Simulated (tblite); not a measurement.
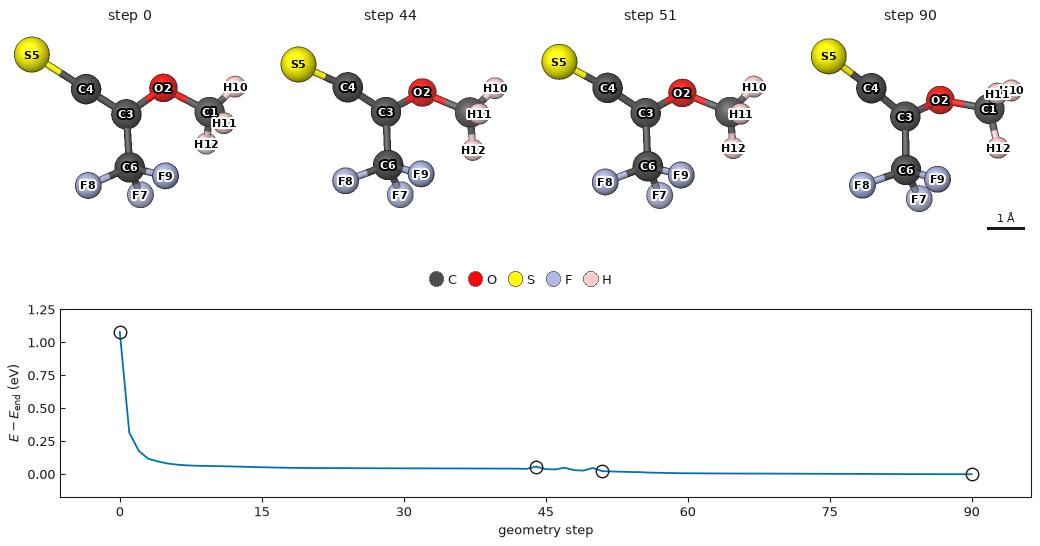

Frames of a relaxation of C4H3F3OS, marked on the history of the run. Style: ball-and-stick. Shown at a tilt.

Theory: tblite, GFN2-xTB geometry optimisation, gas phase. 

### Describe the path.

The largest move after the best rigid fit is that of H11, 0.83 Å. By element the largest moves are H 0.83 Å, S 0.63 Å, O 0.59 Å, F 0.29 Å, C 0.21 Å. Near-neighbour distances that change, for instance: C4–S5 1.781 → 1.547 Å, C6–F7 1.354 → 1.336 Å, C1–O2 1.438 → 1.421 Å, C3–C6 1.502 → 1.514 Å. Among the angles between lasting bonds that change: O2–C3–C4 113.6° → 122.7°, O2–C3–C6 124.3° → 118.4°, C3–C4–S5 179.5° → 175.7°. Among other motions, groups turn about O2–C3 by about 50°, C3–C6 by about 25°. After 90 geometry steps the energy has fallen by 1.080 eV. Cost: 0.56 s on 1 thread of Arm Neoverse V1, with other jobs on the host. From step 0 to 44: S5 moves most (0.45 Å), energy −1.022 eV. From step 44 to 51: S5 moves most (0.10 Å), energy −0.035 eV. From step 51 to 90: H11 moves most (0.54 Å), energy −0.023 eV.

```csv
step,"E − E(0), eV"
0,0.0000
1,-0.7634
2,-0.9018
3,-0.9623
4,-0.9822
5,-0.9977
6,-1.0067
7,-1.0120
8,-1.0150
9,-1.0167
10,-1.0180
14,-1.0247
18,-1.0308
23,-1.0333
27,-1.0344
31,-1.0350
35,-1.0358
39,-1.0365
44,-1.0219
48,-1.0485
52,-1.0589
56,-1.0675
61,-1.0726
65,-1.0743
69,-1.0750
73,-1.0761
77,-1.0769
82,-1.0784
86,-1.0793
90,-1.0795
```
